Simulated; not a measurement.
## What SnO (model cell, started as layered BN type) distorts into

Aim: this structure of SnO (model cell, started as layered BN type) is to be tested for unstable modes, and one is followed downhill.

Main program and level: unnamed code; DFT PBE, scalar-relativistic, plane waves, PAW.

The structure was built from a prototype and need not be the compound's stable phase.

## (1) Set-up

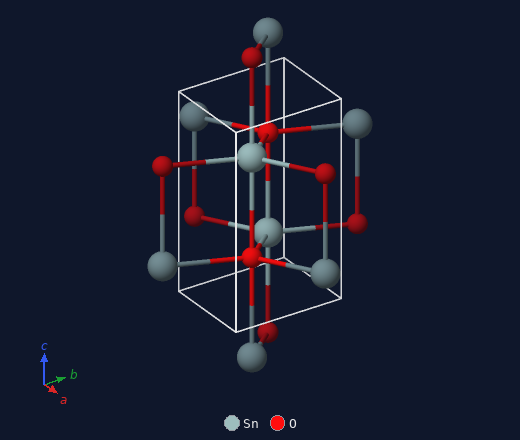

The starting structure, seen from a free direction (tin teal, oxygen red). Some periodic images of atoms are drawn too.

Coordinates:

```cif
data_structure
_symmetry_space_group_name_H-M 'P6_3/mmc'
_symmetry_Int_Tables_number 194
_cell_length_a 4.1731
_cell_length_b 4.1731
_cell_length_c 5.2351
_cell_angle_alpha 90.000
_cell_angle_beta 90.000
_cell_angle_gamma 120.000
_cell_volume 78.95
loop_
_atom_site_label
_atom_site_type_symbol
_atom_site_symmetry_multiplicity
_atom_site_Wyckoff_symbol
_atom_site_fract_x
_atom_site_fract_y
_atom_site_fract_z
_atom_site_occupancy
Sn1 Sn 2 c 0.33333 0.66667 0.25000 1
O1 O 2 d 0.66667 0.33333 0.25000 1
```

## (2) Response at finite wavevector

The cell comes from relaxations at this level that are not shown. Stability and thermal properties need the whole zone. Linear response on a 2×2×2 q mesh gives force constants as far as a supercell of that size would.

File input.yaml:

```yaml
crystal:
  lattice:
    - [4.1730563351, 0.0, 0.0]
    - [-2.0865281675, 3.6139727976, 0.0]
    - [0.0, 0.0, 5.2350607344]
  atoms:
    - { symbol: Sn, position: [0.3333333333, 0.6666666667, 0.25] }
    - { symbol: Sn, position: [0.6666666667, 0.3333333333, 0.75] }
    - { symbol: O, position: [0.6666666667, 0.3333333333, 0.25] }
    - { symbol: O, position: [0.3333333333, 0.6666666667, 0.75] }
kpoints:
  mp_grid: { grid: [10, 10, 6] }
hamiltonian:
  xc: pbe
scf:
  occupations: { method: fixed }
output:
  eigenvalues: true
phonons:
  method: dfpt
  qmesh: [2, 2, 2]
  temperatures: { t_max: 1000, t_step: 50 }
  qpath:
    path:
      - [[0.0, 0.0, 0.0], [0.5, 0.0, 0.0], [0.33333333, 0.33333333, 0.0], [0.0, 0.0, 0.0], [0.0, 0.0, 0.5], [0.5, 0.0, 0.5], [0.33333333, 0.33333333, 0.5], [0.0, 0.0, 0.5]]
      - [[0.5, 0.0, 0.5], [0.5, 0.0, 0.0]]
      - [[0.33333333, 0.33333333, 0.5], [0.33333333, 0.33333333, 0.0]]
    npoints: 10
  dielectric: false
```

The run is started by

```sh
$ dft run input.yaml --threads 4 --pin off --max-ram 7168MiB --backend cpu --events-out ev --progress --plain --runs-dir out
```

Numbers of over 12 decimals in the logs are rounded to 6 here.

Log:

```text
Engine: dft, aarch64-unknown-linux-gnu
Pseudopotentials: kind: paw
Pseudopotential: Sn, paw, valence charge 14, recommended cutoff 420 eV (normal), Sn.paw
Pseudopotential: O, paw, valence charge 6, recommended cutoff 420 eV (normal), O.paw
Functional definition: PBE
  parameter kappa = 0.804
  parameter beta = 0.066725
  exchange = pbe_x(kappa = kappa, mu = beta*pi^2/3)
  correlation = pbe_c(beta = beta)
Crystal: 4 atoms, lattice volume = 78.952 Å³
Basis set: ecut = 420 eV, 1535 PW (Γ), exchange–correlation on 60×60×72 points (8 copies of the dense FFT grid, shifted against one another)
Bands: 24, of which v1, the nominal top of the filled ones, is band 20 counted from 1 (19 counted from 0)
Symmetry: 24 space group operations
k-points: 56 of 600
Non-local potential: Sn, projectors of the file, l = 0: 2, l = 1: 2, l = 2: 2, l = 3: 2
Non-local potential: O, projectors of the file, l = 0: 2, l = 1: 2, l = 2: 1
PAW form: soft (Blöchl's): semilocal exchange-correlation on the pseudo side does not see the compensation charge
PAW one-centre angular grid: Sn, 590 points (default); XC on 64 Gauss nodes
PAW one-centre angular grid: O, 110 points (default); XC on 64 Gauss nodes
Initial density: superposition of atomic densities (neutral atoms: chi_scale 0, normalization atom), corrected by the library's trained network
Initial wavefunctions: pseudopotential atomic-orbital guess
Functional: x = pbe(κ = 0.804, μ = 0.219515), c = pbe(β = 0.066725)
SCF iter   1: F=—  HF=-13181.588551 eV  |F-HF|=—  |Δ(HF+E_count)|=         —  Δρ=6.34e-3  dr2=2.79e-2  ethr=1.77e-3  ⟨swp⟩=4.9  Hψ=5265  notcnv=0  defer=104
preconditioner: auto → Resta (q_TF=auto, 2.436 Å⁻¹)  ε∞=3.4  [insulator: Δε(μ)=0.643 eV  Ē_g=17.075 eV  n_scr=22 (ndim 8)  ℏωp=26.4 eV  f_vac=0.067  ε∞_Penn≈3.4]
SCF iter   2: F=—  HF=-13181.585645 eV  |F-HF|=—  |Δ(HF+E_count)|=   2.91e-3  Δρ=4.28e-3  dr2=1.13e-2  ethr=6.97e-5  ⟨swp⟩=2.0  Hψ=2351  notcnv=0  defer=107
SCF iter   3: F=—  HF=-13181.583791 eV  |F-HF|=—  |Δ(HF+E_count)|=   1.85e-3  Δρ=1.32e-3  dr2=5.90e-4  ethr=2.82e-5  ⟨swp⟩=2.0  Hψ=1766  notcnv=0  defer=109
SCF iter   4: F=—  HF=-13181.584546 eV  |F-HF|=—  |Δ(HF+E_count)|=   7.55e-4  Δρ=2.81e-4  dr2=7.42e-5  ethr=1.47e-6  ⟨swp⟩=2.8  Hψ=2437  notcnv=0  defer=109
SCF iter   5: F=—  HF=-13181.584574 eV  |F-HF|=—  |Δ(HF+E_count)|=   2.82e-5  Δρ=9.83e-5  dr2=1.28e-5  ethr=1.85e-7  ⟨swp⟩=2.1  Hψ=2448  notcnv=0  defer=3
SCF iter   6: F=—  HF=-13181.584599 eV  |F-HF|=—  |Δ(HF+E_count)|=   2.55e-5  Δρ=5.96e-5  dr2=3.14e-6  ethr=3.19e-8  ⟨swp⟩=2.1  Hψ=2385  notcnv=0  defer=12
SCF iter   7: F=—  HF=-13181.584600 eV  |F-HF|=—  |Δ(HF+E_count)|=   2.36e-7  Δρ=9.91e-6  dr2=9.69e-8  ethr=7.86e-9  ⟨swp⟩=2.1  Hψ=2367  notcnv=0
SCF iter   8: F=—  HF=-13181.584600 eV  |F-HF|=—  |Δ(HF+E_count)|=   7.30e-9  Δρ=1.23e-6  dr2=1.44e-9  ethr=2.42e-10  ⟨swp⟩=2.0  Hψ=2464  notcnv=0
SCF iter   9: F=—  HF=-13181.584600 eV  |F-HF|=—  |Δ(HF+E_count)|=   1.01e-9  Δρ=3.20e-7  dr2=9.10e-11  ethr=3.61e-12  ⟨swp⟩=2.0  Hψ=1792  notcnv=0
SCF iter  10: F=-13181.584600 eV  HF=-13181.584600 eV  |F-HF|=0.00e0  |Δ(HF+E_count)|=  2.55e-11  Δρ=3.47e-8  dr2=8.95e-13  ethr=1.00e-12  ⟨swp⟩=7.7  Hψ=7702  notcnv=0
SCF 1 converged in 10 iterations: F = -13181.584600 eV  dr2 = 8.95e-13
  greatest PAW one-centre occupation: 0.993 electrons in one spin orbital (limit 2), on the Sn atom at site 1 (counted from 0), in its partial waves of l = 2
NSCF: frozen V_eff on 56 k-points
NSCF: frozen V_eff on 124 k-points
DFPT response loops at q = (0, 0, 0) (fractional): preconditioner auto → Resta (q_TF=auto, 2.436 Å⁻¹)  ε∞=9.4 (no band partly filled); β = 1.00, the filter's whole step (`scf.mixing.beta` (0.50) is not read by the response loops at its default; to damp them type it under 1.00, their step now; it binds the ground state too); Broyden in place of MSR1
NSCF: frozen V_eff on 248 k-points
DFPT response loops at q = (0, 0, -0.5) (fractional): mixed as the last ones told, above
NSCF: frozen V_eff on 248 k-points
DFPT response loops at q = (0, -0.5, 0) (fractional): mixed as the last ones told, above
NSCF: frozen V_eff on 248 k-points
DFPT response loops at q = (0, -0.5, -0.5) (fractional): mixed as the last ones told, above
SCF converged after 10 iterations
Free energy (F): -13181.584600 eV
Harris-Foulkes:  -13181.584600 eV  (|F-HF|=0.00e0)
Internal energy: -13181.584600 eV  (E = F + TS)
E sigma→0 (E₀):  -13181.584600 eV
Fermi energy:    8.592559 eV
--- Per-component energies (eV) ---
  E_band       = -230.916895
  E_kinetic    = 715.587667
  E_local      = -2653.364134  (includes V_loc(G=0)·N_el)
  E_nonlocal   = 29.740952
  E_hartree    = 1412.143181
  E_xc         = -914.175983
  E_vxc        = -381.112966  (∫ρ·V_xc dr)
  E_paw        = -8578.495113  (= ΣΔE_a)
  E_vpaw       = -766.059423  (= ΣTr[D̂ρ^β])
  E_aug_tail   = 0.004652  (compensation charges beyond the density's cutoff)
  E_ewald      = -3193.025822
  E_smearing   = -0.000000  (= −TS)
  E_closure    = 0.000000  (closes the sum)
  Σ components = -13181.584600   (vs F -13181.584600, Δ=0.00e0)
--- Band table (eV; the first three rows and the last of 56) ---
  k-point 0: bands = [... 16 lower, 4.2660, 5.1050, 5.1050, 5.3700, 11.8312, 11.9229, 11.9229, 12.6813]
  k-point 1: bands = [... 16 lower, 4.8334, 5.0580, 5.0580, 5.6989, 11.5800, 11.8874, 11.8874, 12.5449]
  k-point 2: bands = [... 16 lower, 4.9202, 4.9202, 6.0041, 6.3729, 11.1213, 11.8634, 11.8634, 12.2442]
  k-point 55: bands = [... 16 lower, 5.4377, 5.4377, 8.5926, 8.5926, 9.2764, 9.2764, 11.2253, 11.2253]
--- Phonons (Γ-DFPT): 4 representative perturbations + reference (Σ response iterations 14) ---
  ASR residual: 3.521e-5 → 0.000e0 eV/Å²; symmetrization residual: 1.580e-6 eV/Å²
  ASR residual per site (eV/Å²): 2.46e-5 2.46e-5 3.52e-5 3.52e-5
  Γ frequencies (cm⁻¹): -287.61 -183.37 0.00 0.00 0.00 74.27 74.27 134.27 134.35 134.35 178.97 178.97
--- Phonons (arbitrary-q DFPT): 4 irreducible q on the 2×2×2 mesh ---
  q = [0.0000, 0.0000, 0.0000] (star 1, of the zone-centre solve; hermiticity 8.70e-7, symmetrization 1.83e-10): -287.61 -183.37 -0.00 -0.00 0.00 74.27 74.27 134.27 134.35 134.35 178.97 178.97
  q = [0.0000, 0.0000, -0.5000] (star 1, 4 solved perturbations in 360 linear systems a pass and spin channel, the states on 124 of 600 k-point pairs; hermiticity 9.72e-7, symmetrization 1.18e-7): 53.56 53.56 53.56 53.56 90.68 90.68 168.73 168.73 168.73 168.73 223.37 223.37
  q = [0.0000, -0.5000, 0.0000] (star 3, 6 solved perturbations on 124 of 600 k-point pairs; hermiticity 8.84e-7, symmetrization 1.77e-10): -276.74 -230.01 -211.32 -142.03 57.60 68.35 98.71 105.56 126.81 135.86 187.47 208.80
  q = [0.0000, -0.5000, -0.5000] (star 3, 6 solved perturbations on 124 of 600 k-point pairs; hermiticity 9.41e-7, symmetrization 4.70e-7): -183.71 -183.71 33.66 33.66 84.92 84.92 153.69 153.69 159.03 159.03 272.75 272.75
  sum rule: each row above includes the acoustic sum rule's correction from the zone centre's row sums; it moved no ω² by more than (0.77 cm⁻¹)²
  mesh force constants: q→R imaginary residual 2.73e-17; ASR residual 3.521e-5 → 0.000e0 eV/Å²; symmetrization residual 4.441e-15 eV/Å²
  interpolated dispersion: 93 rows × 12 modes
  density of states and harmonic sums: on the 18×18×12 q-mesh, interpolated from the force constants of a 2×2×2 supercell (no non-analytic term)
  largest difference from the sums on the solved wave vectors: F 4.86e-2 eV, S 9.05e-5 and C_V 4.09e-5 eV/K
  zero-point energy: 0.067501 eV/cell   skipped modes (ω ≤ 0): 836, of them read as no rigid motion or as one in doubt: 833 (3.355e0 modes/cell left out, lowest -287.61 cm⁻¹)   left out of the sums: 2.80e-1 of the cell's modes: C_V's classical limit lies that fraction below 3 k_B per atom; for a crystal, a wire or a layer, F and S can be off by more, and a phonons.interpolated_qmesh denser along its periods is the remedy for the sampling
```

Wall time 2 min (4 threads of Arm Neoverse V2, shared host); peak memory 0.94 GiB.

Numbers from this step:

```
gap on the k-mesh                                       : 0.6838 eV
volume per atom                                         : 19.74 Å³
sum-rule residual before enforcement                    : 3.52e-5 eV/Å²
lowest frequency on the path                            : -287.6 cm⁻¹
point group                                             : 6/mmm
highest frequency on the path or at a solved wavevector : 272.8 cm⁻¹
highest optical mode at the zone centre (no LO-TO term) : 179.0 cm⁻¹
lowest optical zone-centre mode                         : -287.6 cm⁻¹
lowest mode on the q mesh (acoustic modes at Γ apart)   : -287.6 cm⁻¹
```

Frequencies (cm⁻¹) solved at each irreducible wavevector; negative means imaginary. Frequencies by wavevector, by row:

```
q in reciprocal lattice units  star  mode 1  mode 2  mode 3  mode 4  mode 10  mode 11  mode 12
                        0 0 0     1  -287.6  -183.4       0       0    134.3      179      179
                     0 0 -0.5     1    53.6    53.6    53.6    53.6    168.7    223.4    223.4
                     0 -0.5 0     3  -276.7    -230  -211.3    -142    135.9    187.5    208.8
                  0 -0.5 -0.5     3  -183.7  -183.7    33.7    33.7      159    272.8    272.8
```

Interpolated from a 2×2×2 q mesh, rough between the solved points, without the LO-TO term. Phonon branches along the path, in cm⁻¹:

```
    point  branch 1  branch 2  branch 3  branch 4  branch 9  branch 10  branch 11  branch 12
        Γ      -288      -183         0         0       134        134        179        179
        M      -277      -230      -211      -142       127        136        188        209
        K      -247      -247      -135       -55       122        122        123        136
        Γ      -288      -183         0         0       134        134        179        179
        A        54        54        54        54       169        169        223        223
        L      -184      -184        34        34       159        159        273        273
        H       -90       -90       -37       -37       153        153        254        254
        A        54        54        54        54       169        169        223        223
jump to L      -184      -184        34        34       159        159        273        273
        M      -277      -230      -211      -142       127        136        188        209
jump to H       -90       -90       -37       -37       153        153        254        254
        K      -247      -247      -135       -55       122        122        123        136
```

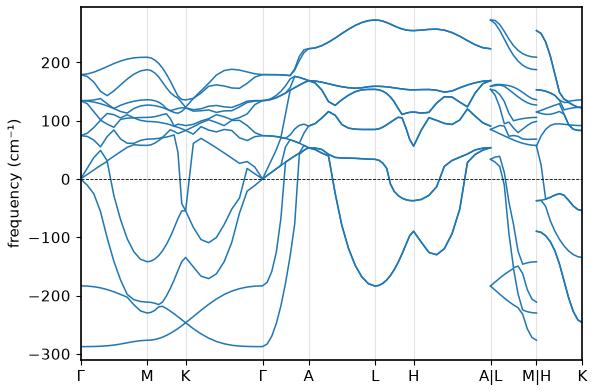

Phonon branches along the path.

Symmetry leaves 4 wavevectors to solve. The lowest mode among them, the acoustic zeros apart, lies at Γ and is imaginary, 287.6i cm⁻¹, so the energy falls along it.

## (3) The mode frozen in, largest atomic shift 0 Å

The mode followed lies at q = (0, -0.5, 0) with frequency 276.7i cm⁻¹, one of the unstable modes though not the softest. At small amplitude the distorted cell has space group no. 62 by a symmetry search on the positions. The undistorted cell that holds it gives the zero of energy on the same k mesh.

System of this step: SnO (model cell, started as layered BN type). It takes space group P6_3/mmc (No. 194, hexagonal). Conventional cell: a = 4.173 Å, b = 4.173 Å, c = 5.235 Å, α = 90.00°, β = 90.00°, γ = 120.00°. Nearest to Sn lie 5 O at 2.41 to 2.62 Å. Nearest to O lie 5 Sn at 2.41 to 2.62 Å. Farther neighbours and most contacts between anions are not listed.

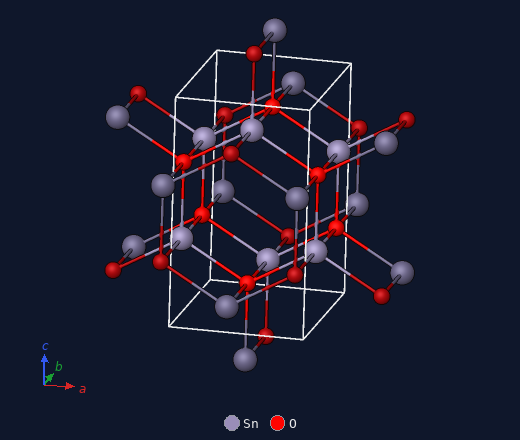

The cell of this step (tin purple, oxygen red). Some periodic images of atoms are drawn too.

File input.yaml:

```yaml
crystal:
  lattice:
    - [-4.1730563351, 0.0, 0.0]
    - [0.0, 0.0, -5.2350607344]
    - [0.0, -7.2279455952, 0.0]
  atoms:
    - { symbol: Sn, position: [0.5, 0.75, 0.1666666667] }
    - { symbol: Sn, position: [0.0, 0.75, 0.6666666667] }
    - { symbol: Sn, position: [0.0, 0.25, 0.3333333333] }
    - { symbol: Sn, position: [0.5, 0.25, 0.8333333333] }
    - { symbol: O, position: [0.0, 0.75, 0.3333333333] }
    - { symbol: O, position: [0.5, 0.75, 0.8333333333] }
    - { symbol: O, position: [0.5, 0.25, 0.1666666667] }
    - { symbol: O, position: [0.0, 0.25, 0.6666666667] }
kpoints:
  mp_grid: { grid: [6, 6, 4] }
hamiltonian:
  xc: pbe
scf:
  occupations: { method: gaussian, width: 0.02 }
output:
  forces: true
  stress: true
  eigenvalues: true
```

Log:

```text
[...]
Crystal: 8 atoms, lattice volume = 157.903 Å³
Basis set: ecut = 420 eV, 3077 PW (Γ), exchange–correlation on 60×72×100 points (8 copies of the dense FFT grid, shifted against one another)
Bands: 48, of which v1, the nominal top of the filled ones, is band 40 counted from 1 (39 counted from 0)
Symmetry: 16 space group operations
[...]
k-points: 48 of 144
[...]
k-point 0: bands = [... 36 lower, 5.1062, 5.3711, 6.9601, 6.9711, 9.7934, 11.8320, 11.9231, 11.9231, ... 3 higher]
  k-point 1: bands = [... 36 lower, 5.3260, 5.4731, 6.6681, 6.8868, 9.9509, 11.2721, 11.8323, 11.8688, ... 3 higher]
  k-point 2: bands = [... 36 lower, 6.0408, 6.0408, 6.3845, 6.3845, 10.4243, 10.4243, 11.8594, 11.8594, ... 3 higher]
  k-point 47: bands = [... 36 lower, 7.7056, 7.7056, 7.7056, 7.7056, 9.5575, 9.5575, 9.5575, 9.5575, ... 3 higher]
[key lines of the parts left out:]
SCF converged after 8 iterations
Free energy (F): -26363.168178 eV
Fermi energy:    8.965871 eV
P = ⅓ Tr σ = 0.0152 GPa (0.152 kbar)
```

Elapsed: 5.6 s, on 4 threads; peak memory 0.62 GiB.

This step gave:

| Item | Value |
| --- | --- |
| pressure | 0.01519 GPa |
| gap on the k-mesh | 0.4832 eV |
| energy from the undistorted cell | 0 meV/atom |

At this level the gap is 0.48 eV on the k-mesh of the self-consistent run, which can miss the band edges.

## (4) The mode frozen in, largest atomic shift 0.45 Å

The atoms are moved along the unstable eigenvector, the largest shift by 0.45 Å, with the cell fixed.

input.yaml, the sections that differ from step 3:

```yaml
crystal:
  lattice:
    - [-4.1730563351, 0.0, 0.0]
    - [0.0, 0.0, -5.2350607344]
    - [0.0, -7.2279455952, 0.0]
  atoms:
    - { symbol: Sn, position: [0.5, 0.7559693251, 0.1666666667] }
    - { symbol: Sn, position: [0.0, 0.7440306749, 0.6666666667] }
    - { symbol: Sn, position: [0.0, 0.2440306749, 0.3333333333] }
    - { symbol: Sn, position: [0.5, 0.2559693251, 0.8333333333] }
    - { symbol: O, position: [0.0, 0.8359588881, 0.3333333333] }
    - { symbol: O, position: [0.5, 0.6640411119, 0.8333333333] }
    - { symbol: O, position: [0.5, 0.1640411119, 0.1666666667] }
    - { symbol: O, position: [0.0, 0.3359588881, 0.6666666667] }
# kpoints, hamiltonian, scf, output: as in step 3
```

Log:

```text
[...]
Crystal: 8 atoms, lattice volume = 157.903 Å³
Basis set: ecut = 420 eV, 3077 PW (Γ), exchange–correlation on 60×72×100 points (8 copies of the dense FFT grid, shifted against one another)
Bands: 48, of which v1, the nominal top of the filled ones, is band 40 counted from 1 (39 counted from 0)
Symmetry: 8 space group operations
[...]
k-points: 48 of 144
[...]
k-point 0: bands = [... 36 lower, 5.3112, 6.6215, 6.7860, 7.6891, 9.8305, 11.2644, 11.8249, 11.8592, ... 3 higher]
  k-point 1: bands = [... 36 lower, 5.2851, 6.5354, 6.8636, 7.6157, 9.8607, 11.1022, 11.3704, 11.9873, ... 3 higher]
  k-point 2: bands = [... 36 lower, 5.9220, 5.9220, 7.3137, 7.3137, 10.2339, 10.2339, 11.5997, 11.5997, ... 3 higher]
  k-point 47: bands = [... 36 lower, 7.3711, 7.3711, 7.3711, 7.3711, 9.4669, 9.4669, 9.4669, 9.4669, ... 3 higher]
[key lines of the parts left out:]
SCF converged after 7 iterations
Free energy (F): -26364.172992 eV
Fermi energy:    8.670835 eV
P = ⅓ Tr σ = 1.3629 GPa (13.629 kbar)
```

It took 5.2 s on 4 threads; peak memory 0.62 GiB.

Numbers from this step:

| Item | Value |
| --- | --- |
| pressure | 1.363 GPa |
| gap on the k-mesh | 1.275 eV |
| energy from the undistorted cell | -125.6 meV/atom |

The energy, extrapolated to zero smearing, is -125.60 meV/atom against the undistorted cell.

The run ends at a pressure of 1.36 GPa, with forces up to 0.39 eV/Å.

## (5) Energy along the mode, all amplitudes (two of the runs are shown above)

An imaginary frequency means negative curvature, so the energy should fall and then rise again as anharmonic terms take over.

Numbers from this step:

```yaml
depth_at_the_lowest_point_sampled: 125.6 meV/atom
largest_atomic_shift_at_that_point: 0.45 Å
```

Energy from the parent against largest atomic shift:

```
largest atomic shift (Å)  energy from the parent (meV/atom)
                   0.000                                  0
                   0.040                              -1.87
                   0.080                              -7.38
                   0.140                              -21.8
                   0.220                              -49.8
                   0.320                              -90.3
                   0.450                               -126
                   0.600                              -73.8
```

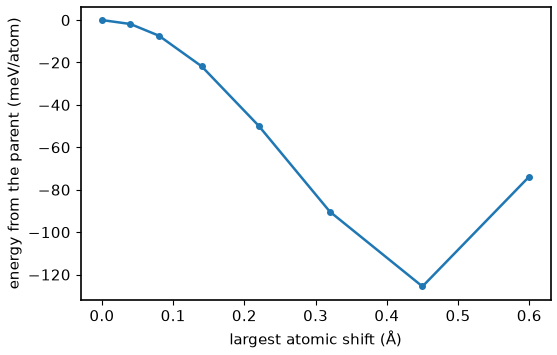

Energy from the parent against largest atomic shift.

Displacement at unit largest shift by atom:

```
atom  x (Å)  y (Å)  z (Å)  size
 Sn1   0.00   0.00  -0.07  0.07
 Sn2   0.00   0.00   0.07  0.07
 Sn3   0.00   0.00   0.07  0.07
 Sn4   0.00   0.00  -0.07  0.07
  O5   0.00   0.00  -1.00  1.00
  O6   0.00   0.00   1.00  1.00
  O7   0.00   0.00   1.00  1.00
  O8   0.00   0.00  -1.00  1.00
```

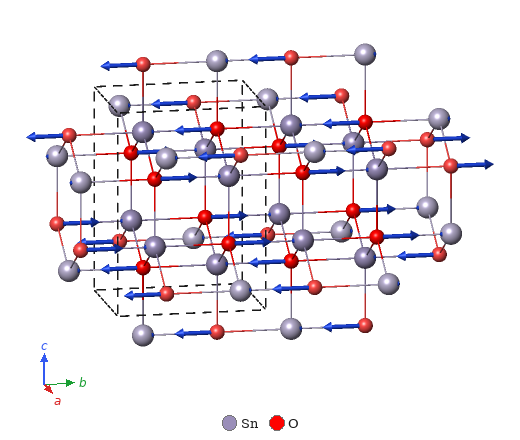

Displacement at unit largest shift as arrows, the longest 1 Å. 1×2×1 cells are drawn. Some periodic images of atoms are drawn too.

The lowest of the steps tried is at 0.45 Å, 126 meV/atom below the parent; the bottom of the well need not coincide with a step.

(Part 1 of 2 ends here.)

[Logs are printed without paths, hosts, clocks, repeated set-up lines and the standing remarks that a program may print on its own settings, such as how far it seeks lower states.]

[Hosts, paths, dates, database ids (printed as entryN), source tags and the programs' standing remarks are cut or masked in the printed files.]
